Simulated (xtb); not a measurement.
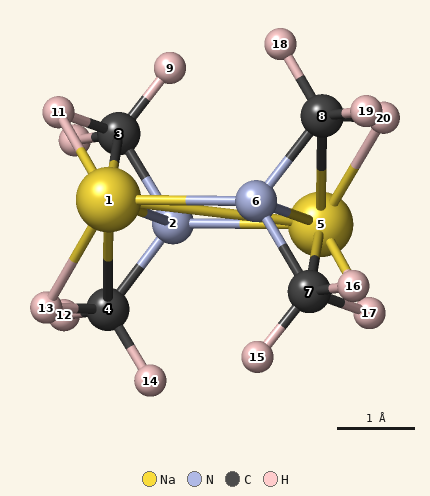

**Figure 1.** The input geometry (ball-and-stick view, seen at a tilt; atoms are numbered from 1 in the order of the input). Sticks mark near contacts.

## Frequency calculation, with input and output: C4H12N2Na2 (part 1 of 2)

C4H12N2Na2 ((NaNMe2)2 ring), computed with GFN2-xTB (xtb 6.7.1 later snapshot).

The geometry was optimised with GFN2-xTB.

Input file (start.xyz):
```
20
C4H12N2Na2
Na    -0.30586     1.16717     0.89420
N      1.42811     0.58494    -0.42154
C      2.21906     0.74287     0.73015
C      1.22952     1.82615    -1.05156
Na     0.31162    -1.17425    -0.88232
N     -1.42500    -0.58923     0.42920
C     -2.20928    -0.73086    -0.72915
C     -1.23998    -1.83734     1.04948
H      2.49687    -0.21864     1.15737
H      3.14854     1.32128     0.55830
H      1.65878     1.31870     1.55878
H      2.16396     2.39888    -1.21538
H      0.55921     2.52365    -0.42213
H      0.73475     1.70978    -2.01384
H     -2.47622     0.23658    -1.15025
H     -3.14467    -1.30309    -0.56867
H     -1.64837    -1.30444    -1.55898
H     -0.75205    -1.73293     2.01662
H     -2.17951    -2.40525     1.20074
H     -0.56947    -2.53398     0.41900
```

File xcontrol:
```
$chrg 0
$spin 0
$hess
   sccacc=1
$end
```

Run as:
```bash
xtb --gfn2 --hess --input xcontrol --parallel 1 -- start.xyz | tee run.log
```

Log:
```
* xtb version 6.7.1
   ID    Z sym.   atoms
    1   11 Na     1, 5
    2    7 N      2, 6
    3    6 C      3, 4, 7, 8
    4    1 H      9-20

           -------------------------------------------------
          |                Calculation Setup                |
           -------------------------------------------------

          program call               : xtb --gfn2 --hess --input xcontrol --parallel 1 -- start.xyz
          coordinate file            : start.xyz
          omp threads                :                     1

           -------------------------------------------------
          |                 G F N 2 - x T B                 |
           -------------------------------------------------

      * Hamiltonian:
        H0-scaling (s, p, d)           1.850000    2.230000    2.230000
        zeta-weighting                 0.500000
      * Dispersion:
        s8                             2.700000
        a1                             0.520000
        a2                             5.000000
        s9                             5.000000
      * Repulsion:
        kExp                           1.500000    1.000000
        rExp                           1.000000
      * Coulomb:
        alpha                          2.000000
        third order                    shell-resolved
        anisotropic                    true
        a3                             3.000000
        a5                             4.000000
        cn-shift                       1.200000
        cn-exp                         4.000000
        max-rad                        5.000000

          ...................................................
          :                      SETUP                      :
          :.................................................:
          :  # basis functions                  44          :
          :  # atomic orbitals                  44          :
          :  # shells                           28          :
          :  # electrons                        40          :
          :  max. iterations                   250          :
          :  Hamiltonian                  GFN2-xTB          :
          :  restarted?                      false          :
          :  GBSA solvation                  false          :
          :  PC potential                    false          :
          :  electronic temp.          300.0000000     K    :
          :  accuracy                    1.0000000          :
          :  -> integral cutoff          0.2500000E+02      :
          :  -> integral neglect         0.1000000E-07      :
          :  -> SCF convergence          0.1000000E-05 Eh   :
          :  -> wf. convergence          0.1000000E-03 e    :
          :  Broyden damping             0.4000000          :
          :  net charge                          0          :
          :  unpaired electrons                  0          :
          ...................................................

 iter      E             dE          RMSdq      gap      omega  full diag
   1    -21.0956505 -0.210957E+02  0.474E+00    2.50       0.0  T
   2    -21.1653876 -0.697371E-01  0.168E+00    1.59       1.0  T
   3    -21.1673107 -0.192307E-02  0.117E+00    1.58       1.0  T
   4    -21.1674295 -0.118792E-03  0.547E-01    1.50       1.0  T
   5    -21.1675144 -0.849444E-04  0.123E-01    1.55       1.0  T
   6    -21.1675324 -0.179076E-04  0.501E-02    1.53       1.0  T
   7    -21.1675356 -0.328439E-05  0.885E-03    1.54       2.5  T
   8    -21.1675356  0.732991E-08  0.339E-03    1.54       6.6  T
   9    -21.1675357 -0.258105E-07  0.494E-04    1.54      45.2  T
  10    -21.1675357 -0.140307E-09  0.143E-04    1.54     156.1  T

   *** convergence criteria satisfied after 10 iterations ***

         #    Occupation            Energy/Eh            Energy/eV
      -------------------------------------------------------------
         1        2.0000           -0.5900704             -16.0566
       ...           ...                  ...                  ...
        14        2.0000           -0.4401708             -11.9777
        15        2.0000           -0.4208267             -11.4513
        16        2.0000           -0.4192765             -11.4091
        17        2.0000           -0.3437340              -9.3535
        18        2.0000           -0.3294594              -8.9650
        19        2.0000           -0.2821505              -7.6777
        20        2.0000           -0.2748913              -7.4802 (HOMO)
        21                         -0.2184461              -5.9442 (LUMO)
        22                         -0.1787157              -4.8631
        23                         -0.0571600              -1.5554
        24                          0.0327577               0.8914
        25                          0.0539463               1.4680
       ...                                ...                  ...
        44                          4.0217140             109.4364
      -------------------------------------------------------------
                  HL-Gap            0.0564452 Eh            1.5360 eV
             Fermi-level           -0.2466687 Eh           -6.7122 eV

 SCC (total)                   0 d,  0 h,  0 min,  0.010 sec
 SCC setup                      ...        0 min,  0.000 sec (  0.871%)
 Dispersion                     ...        0 min,  0.000 sec (  0.970%)
 classical contributions        ...        0 min,  0.000 sec (  0.192%)
 integral evaluation            ...        0 min,  0.001 sec ( 13.238%)
 iterations                     ...        0 min,  0.005 sec ( 50.480%)
 molecular gradient             ...        0 min,  0.003 sec ( 32.873%)
 printout                       ...        0 min,  0.000 sec (  1.235%)

         :::::::::::::::::::::::::::::::::::::::::::::::::::::
         ::                     SUMMARY                     ::
         :::::::::::::::::::::::::::::::::::::::::::::::::::::
         :: total energy             -20.923316233387 Eh    ::
         :: gradient norm              0.000127577507 Eh/a0 ::
         :: HOMO-LUMO gap              1.535953019479 eV    ::
         ::.................................................::
         :: SCC energy               -21.167471527215 Eh    ::
         :: -> isotropic ES            0.136015164230 Eh    ::
         :: -> anisotropic ES          0.007215908128 Eh    ::
         :: -> anisotropic XC          0.017007298431 Eh    ::
         :: -> dispersion             -0.012098437433 Eh    ::
         :: repulsion energy           0.244155293828 Eh    ::
         :: add. restraining           0.000000000000 Eh    ::
         :: total charge               0.000000000000 e     ::
         :::::::::::::::::::::::::::::::::::::::::::::::::::::

           -------------------------------------------------
          |                Numerical Hessian                |
           -------------------------------------------------
step length          :   0.00500
SCC accuracy         :   1.00000
Hessian scale factor :   1.00000
frozen atoms in %    :   0.00000    0
RMS gradient         :   0.00013
estimated CPU  time      0.01 min

writing file <hessian>, containing the non-mass-weighted Hessian matrix in atomic units (Eₕ/Bohr²).

 projected vibrational frequencies (cm⁻¹)
eigval :       -0.00    -0.00    -0.00    -0.00     0.00     0.00
eigval :       12.29    54.41    76.48   118.54   138.92   145.49
eigval :      153.57   165.20   167.55   187.43   224.13   231.97
eigval :      284.53   286.38   329.07   335.44   467.38   471.22
eigval :      988.58  1005.26  1062.71  1064.82  1093.95  1094.47
eigval :     1111.65  1117.11  1182.18  1183.54  1218.38  1220.50
eigval :     1413.36  1414.05  1430.57  1438.05  1462.29  1465.26
eigval :     1473.30  1476.62  1491.40  1493.21  1493.32  1494.41
eigval :     2159.75  2162.13  2232.15  2267.53  2719.44  2720.31
eigval :     2738.06  2740.56  2976.64  2978.42  2979.99  2982.50
           -------------------------------------------------
          |                Property Printout                |
           -------------------------------------------------

    * Orbital Energies and Occupations

         #    Occupation            Energy/Eh            Energy/eV
      -------------------------------------------------------------
         1        2.0000           -0.5900701             -16.0566
       ...           ...                  ...                  ...
         8        2.0000           -0.4784315             -13.0188
         9        2.0000           -0.4775402             -12.9945
        10        2.0000           -0.4748694             -12.9219
        11        2.0000           -0.4682752             -12.7424
        12        2.0000           -0.4680958             -12.7375
        13        2.0000           -0.4403357             -11.9821
        14        2.0000           -0.4401705             -11.9776
        15        2.0000           -0.4208263             -11.4513
        16        2.0000           -0.4192761             -11.4091
        17        2.0000           -0.3437335              -9.3535
        18        2.0000           -0.3294588              -8.9650
        19        2.0000           -0.2821498              -7.6777
        20        2.0000           -0.2748906              -7.4802 (HOMO)
        21                         -0.2184460              -5.9442 (LUMO)
        22                         -0.1787157              -4.8631
        23                         -0.0571599              -1.5554
        24                          0.0327576               0.8914
        25                          0.0539465               1.4680
        26                          0.0795499               2.1647
        27                          0.1163854               3.1670
        28                          0.1600049               4.3540
        29                          0.1639253               4.4606
        30                          0.1670634               4.5460
        31                          0.1931982               5.2572
       ...                                ...                  ...
        44                          4.0217138             109.4364
      -------------------------------------------------------------
                  HL-Gap            0.0564446 Eh            1.5359 eV
             Fermi-level           -0.2466683 Eh           -6.7122 eV

     #   Z          covCN         q      C6AA      α(0)
     1  11          5.255     0.633    11.237     6.146
     2   7          3.207    -0.543    34.645     8.742
     3   6          4.490     0.014    20.253     6.391
     4   6          4.494     0.014    20.253     6.391
     5  11          5.258     0.633    11.237     6.146
     6   7          3.207    -0.543    34.641     8.741
     7   6          4.496     0.014    20.253     6.391
     8   6          4.489     0.014    20.252     6.391
     9   1          0.925     0.005     2.972     2.696
    10   1          0.922    -0.005     3.153     2.777
    11   1          1.586    -0.059     4.279     3.229
    12   1          0.922    -0.005     3.153     2.777
    13   1          1.587    -0.059     4.278     3.229
    14   1          0.925     0.005     2.976     2.698
    15   1          0.925     0.005     2.976     2.698
    16   1          0.922    -0.005     3.153     2.777
    17   1          1.588    -0.059     4.279     3.229
    18   1          0.925     0.005     2.971     2.696
    19   1          0.922    -0.005     3.153     2.777
    20   1          1.587    -0.059     4.282     3.231

 Mol. C6AA /au·bohr⁶  :       3430.637212
 Mol. C8AA /au·bohr⁸  :      92841.873516
 Mol. α(0) /au        :         90.154538

Wiberg/Mayer (AO) data.
largest (>0.10) Wiberg bond orders for each atom

 ---------------------------------------------------------------------------
     #   Z sym  total        # sym  WBO       # sym  WBO       # sym  WBO
 ---------------------------------------------------------------------------
     1  11      0.662 --     6      0.239     2      0.193
     2   7      2.795 --     3      1.112     4      1.112     5      0.239
                             1      0.193
     3   6      3.992 --     2      1.112     9      0.980    10      0.963
                            11      0.893
     4   6      3.992 --     2      1.112    14      0.980    12      0.963
                            13      0.893
     5  11      0.662 --     2      0.239     6      0.193
     6   7      2.795 --     8      1.112     7      1.112     1      0.239
                             5      0.193
     7   6      3.992 --     6      1.112    15      0.980    16      0.963
                            17      0.893
     8   6      3.992 --     6      1.112    18      0.980    19      0.963
                            20      0.893
     9   1      1.000 --     3      0.980
    10   1      1.000 --     3      0.963
    11   1      0.997 --     3      0.893
    12   1      1.000 --     4      0.963
    13   1      0.997 --     4      0.893
    14   1      1.000 --     4      0.980
    15   1      1.000 --     7      0.980
    16   1      1.000 --     7      0.963
    17   1      0.997 --     7      0.893
    18   1      1.000 --     8      0.980
    19   1      1.000 --     8      0.963
    20   1      0.997 --     8      0.893
 ---------------------------------------------------------------------------

Topologies differ in total number of bonds
Writing topology from bond orders to xtbtopo.mol
```

Timing: the xtb run behind this (20 atoms in its input) took 0.92 s on one thread of Arm Neoverse V1. The host was shared, so the time is rough.
